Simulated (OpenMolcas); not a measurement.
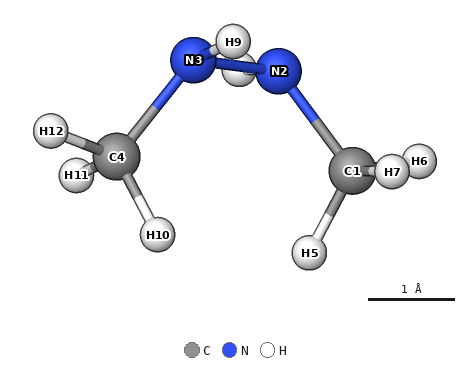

*The structure as given in the input (ball-and-stick view, seen at a tilt; atoms are numbered from 1 in the order of the input).*

Bond lengths as drawn: C–H 1.09 to 1.10 Å, C–N 1.46 Å, H–N 1.02 Å and N–N 1.41 Å.

Single-point calculation, with input and output: C₂H₈N₂ (part 1 of 2)

The run: single-point calculation of C₂H₈N₂, SMILES CNNC. Method and program: HF/ANO-L-MB, RHF (OpenMolcas 26.06).

The geometry comes from this level: GFN2-xTB.

**Input**
```
&GATEWAY
 COORD
 12
 angstrom
 C       -1.110020       0.997050      -0.221620
 N       -0.864130      -0.071800       0.736770
 N        0.477080      -0.462720       0.923380
 C        1.224170      -0.839550      -0.268640
 H       -0.875310       0.742120      -1.263930
 H       -2.163920       1.261090      -0.158000
 H       -0.516310       1.865090       0.069560
 H       -1.390760      -0.902780       0.477500
 H        0.951060       0.295740       1.408280
 H        1.392400      -0.021540      -0.982890
 H        0.685090      -1.641470      -0.775170
 H        2.190640      -1.221240       0.054750
 BASIS=ANO-L-MB
 GROUP=NoSym

&SEWARD

&SCF
 PRORBITALS=1 1
```

Launch command:
```bash
export MOLCAS_MEM=1860
pymolcas step1.inp > step1.log
```

**The program's output**
```
--- Start Module: gateway ---

                                              &GATEWAY

                       available to each process: 1.9 GB of memory, 1 thread

++    Symmetry information:
      ---------------------

                    Character Table for C1

                             E
                    a        1  x, y, xy, Rz, z, xz, Ry, yz, Rx, I
--

++    Basis set information:
      ----------------------

      Basis set label: C.ANO-L...2S1P.

      Electronic valence basis set:
      ------------------
      Associated Effective Charge   6.000000 au
      Associated Actual Charge      6.000000 au
      Nuclear Model: Point charge

      Shell  nPrim  nBasis  Cartesian Spherical Contaminant
         s      14       2        X
         p       9       1        X

      Basis set label: N.ANO-L...2S1P.

      Electronic valence basis set:
      ------------------
      Associated Effective Charge   7.000000 au
      Associated Actual Charge      7.000000 au
      Nuclear Model: Point charge

      Shell  nPrim  nBasis  Cartesian Spherical Contaminant
         s      14       2        X
         p       9       1        X

      Basis set label: C.ANO-L...2S1P.

      Electronic valence basis set:
      ------------------
      Associated Effective Charge   6.000000 au
      Associated Actual Charge      6.000000 au
      Nuclear Model: Point charge

      Shell  nPrim  nBasis  Cartesian Spherical Contaminant
         s      14       2        X
         p       9       1        X

      Basis set label: H.ANO-L...1S.

      Electronic valence basis set:
      ------------------
      Associated Effective Charge   1.000000 au
      Associated Actual Charge      1.000000 au
      Nuclear Model: Point charge

      Shell  nPrim  nBasis  Cartesian Spherical Contaminant
         s       8       1        X
--

++    Molecular structure info:
      -------------------------

                    ************************************************
                    **** Cartesian Coordinates / bohr, angstrom ****
                    ************************************************

     Center  Label                x              y              z                     x              y              z
        1      C1              -2.097634       1.884151      -0.418801             -1.110020       0.997050      -0.221620
        2      N2              -1.632969      -0.135682       1.392294             -0.864130      -0.071800       0.736770
        3      N3               0.901551      -0.874414       1.744935              0.477080      -0.462720       0.923380
        4      C4               2.313346      -1.586520      -0.507656              1.224170      -0.839550      -0.268640
        5      H5              -1.654096       1.402404      -2.388482             -0.875310       0.742120      -1.263930
        6      H6              -4.089216       2.383115      -0.298577             -2.163920       1.261090      -0.158000
        7      H7              -0.975684       3.524509       0.131449             -0.516310       1.865090       0.069560
        8      H8              -2.628156      -1.706007       0.902344             -1.390760      -0.902780       0.477500
        9      H9               1.797243       0.558868       2.661264              0.951060       0.295740       1.408280
       10      H10              2.631255      -0.040705      -1.857393              1.392400      -0.021540      -0.982890
       11      H11              1.294632      -3.101929      -1.464859              0.685090      -1.641470      -0.775170
       12      H12              4.139710      -2.307809       0.103463              2.190640      -1.221240       0.054750

                    ***************************************
                    *    InterNuclear Distances / bohr    *
                    ***************************************

               1 C1            2 N2            3 N3            4 C4            5 H5            6 H6
    1 C1       0.000000
    2 N2       2.752400        0.000000
    3 N3       4.613734        2.663432        0.000000
    4 C4       5.613394        4.613907        2.752168        0.000000
    5 H5       2.075680        4.081717        5.366597        5.311475        0.000000
    6 H6       2.056652        3.903400        6.300412        7.536213        3.355489        0.000000
    7 H7       2.062115        3.926672        5.047561        6.111366        3.363574        3.343917
    8 H8       3.862139        1.922594        3.722947        5.140118        4.630393        4.505311
    9 H9       5.139381        3.722773        1.922555        3.861489        6.174400        6.836588
   10 H10      5.304432        5.362190        4.082122        2.076632        4.552894        7.312287
   11 H11      6.120678        5.052998        3.926718        2.061669        5.462334        7.773786
   12 H12      7.533243        6.301035        3.903169        2.056533        7.317353        9.480592

               7 H7            8 H8            9 H9           10 H10          11 H11          12 H12
    7 H7       0.000000
    8 H8       5.539245        0.000000
    9 H9       4.783735        5.273292        0.000000
   10 H10      5.447592        6.168531        4.633931        0.000000
   11 H11      7.184165        4.789626        5.538857        3.363292        0.000000
   12 H12      7.757833        6.841372        4.499704        3.355615        3.344357        0.000000

                    *******************************************
                    *    InterNuclear Distances / angstrom    *
                    *******************************************

               1 C1            2 N2            3 N3            4 C4            5 H5            6 H6
    1 C1       0.000000
    2 N2       1.456507        0.000000
    3 N3       2.441483        1.409428        0.000000
    4 C4       2.970480        2.441575        1.456385        0.000000
    5 H5       1.098403        2.159952        2.839881        2.810711        0.000000
    6 H6       1.088334        2.065590        3.334034        3.987992        1.775648        0.000000
    7 H7       1.091224        2.077905        2.671054        3.233996        1.779926        1.769525
    8 H8       2.043756        1.017393        1.970098        2.720033        2.450299        2.384108
    9 H9       2.719643        1.970007        1.017372        2.043412        3.267352        3.617766
   10 H10      2.806985        2.837549        2.160166        1.098906        2.409288        3.869495
   11 H11      3.238923        2.673931        2.077930        1.090988        2.890542        4.113710
   12 H12      3.986420        3.334364        2.065468        1.088270        3.872176        5.016913

               7 H7            8 H8            9 H9           10 H10          11 H11          12 H12
    7 H7       0.000000
    8 H8       2.931242        0.000000
    9 H9       2.531443        2.790506        0.000000
   10 H10      2.882741        3.264246        2.452171        0.000000
   11 H11      3.801696        2.534561        2.931037        1.779778        0.000000
   12 H12      4.105269        3.620298        2.381141        1.775715        1.769757        0.000000

                    **************************************
                    *    Valence Bond Angles / degree    *
                    **************************************
                          Atom centers                 Phi
                      2 N2       1 C1       5 H5       114.71
                      2 N2       1 C1       6 H6       107.64
                      2 N2       1 C1       7 H7       108.44
                      5 H5       1 C1       6 H6       108.58
                      5 H5       1 C1       7 H7       108.76
                      6 H6       1 C1       7 H7       108.56
                      1 C1       2 N2       3 N3       116.83
                      1 C1       2 N2       8 H8       110.14
                      3 N3       2 N2       8 H8       107.44
                      2 N2       3 N3       4 C4       116.84
                      2 N2       3 N3       9 H9       107.44
                      4 C4       3 N3       9 H9       110.12
                      3 N3       4 C4      10 H10      114.70
                      3 N3       4 C4      11 H11      108.46
                      3 N3       4 C4      12 H12      107.64
                     10 H10      4 C4      11 H11      108.73
                     10 H10      4 C4      12 H12      108.56
                     11 H11      4 C4      12 H12      108.60

           ***************************************************************
           *              Valence Dihedral Angles / degree               *
           ***************************************************************
                    Atom centers                       Phi1     Phi2     Theta
           5 H5       1 C1       2 N2       8 H8        114.71   110.14   -56.98
           6 H6       1 C1       2 N2       8 H8        107.64   110.14    63.98
           7 H7       1 C1       2 N2       8 H8        108.44   110.14  -178.76
           3 N3       2 N2       1 C1       5 H5        116.83   114.71    65.92
           3 N3       2 N2       1 C1       6 H6        116.83   107.64  -173.12
           3 N3       2 N2       1 C1       7 H7        116.83   108.44   -55.85
           1 C1       2 N2       3 N3       4 C4        116.83   116.84   -54.19
           1 C1       2 N2       3 N3       9 H9        116.83   107.44    70.08
           8 H8       2 N2       3 N3       9 H9        107.44   107.44  -165.63
           4 C4       3 N3       2 N2       8 H8        116.84   107.44    70.10
           2 N2       3 N3       4 C4      10 H10       116.84   114.70    65.55
           2 N2       3 N3       4 C4      11 H11       116.84   108.46   -56.20
           2 N2       3 N3       4 C4      12 H12       116.84   107.64  -173.53
           9 H9       3 N3       4 C4      10 H10       110.12   114.70   -57.35
           9 H9       3 N3       4 C4      11 H11       110.12   108.46  -179.09
           9 H9       3 N3       4 C4      12 H12       110.12   107.64    63.58
--

            Nuclear Potential Energy            137.06886970 au

--- Stop Module: gateway /rc=_RC_ALL_IS_WELL_ ---

--- Start Module: seward ---

                                              &SEWARD

                       available to each process: 1.9 GB of memory, 1 thread

               SEWARD will generate:
                  Multipole Moment integrals up to order  2
                  Kinetic Energy integrals
                  Nuclear Attraction integrals (point charge)
                  One-Electron Hamiltonian integrals
                  Velocity integrals
                  Orbital angular momentum around ( -0.1188  -0.1641   0.5092 )
                  Velocity quadrupole around ( -0.1188  -0.1641   0.5092 )
                  Two-Electron Repulsion integrals

                   Integrals are discarded if absolute value <: 1.00E-14
                   Integral cutoff threshold is set to       <: 1.00E-16

            Nuclear Potential Energy            137.06886970 au

      Basis set specifications :
      Symmetry species         a
      Basis functions           28

--- Stop Module: seward /rc=_RC_ALL_IS_WELL_ ---
--- Module seward spent 1 second ---

--- Start Module: scf ---

                                                &SCF

                       available to each process: 1.9 GB of memory, 1 thread

++    Input section:
      --------------

      Header of the integral files:
```

Cost: the OpenMolcas run behind this (12 atoms in its input) took 2.7 s on one thread of Arm Neoverse V2. The host was shared, so the time is rough.
